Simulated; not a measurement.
# Band gap in an electric field: 2H-WS₂ three layers, 2H (AA')

Runs of 2H-WS₂ three layers, 2H (AA'), by PBE; each point is a run of its own. Spin–orbit coupling is left out.

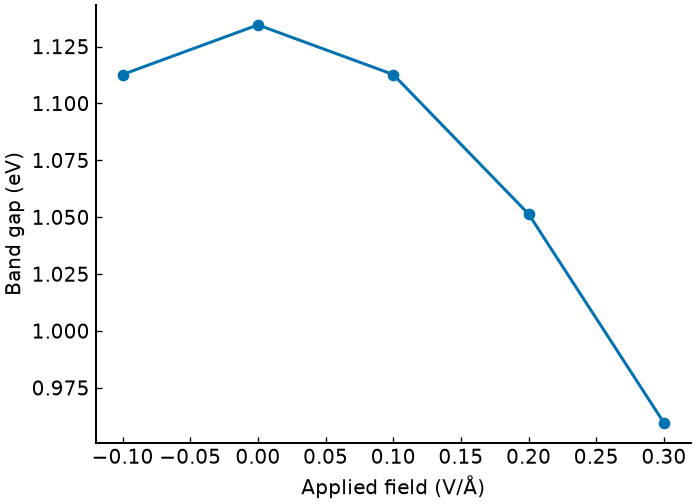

Without a field the gap is 1.13 eV; at 0.3 V/Å it is 0.96 eV.

| Applied field (V/Å) | Band gap (eV) |
| --- | --- |
| −0.1 | 1.11 |
| 0 | 1.13 |
| 0.1 | 1.11 |
| 0.2 | 1.05 |
| 0.3 | 0.960 |

Values given without a source come from calculations.

Measured cost of this study's runs, whether or not they are used above (PBE-D3(BJ), WS2, 9 atoms, k-mesh 18×18×1, cutoff 420 eV), all on 4 threads of Intel Xeon at 2.50GHz (Skylake/Cascade Lake), shared host:

| run | runs | wall time |
| --- | --- | --- |
| SCF, bands and DOS | 1 | 58 s |
| SCF and bands | 4 | 55 to 60 s each |
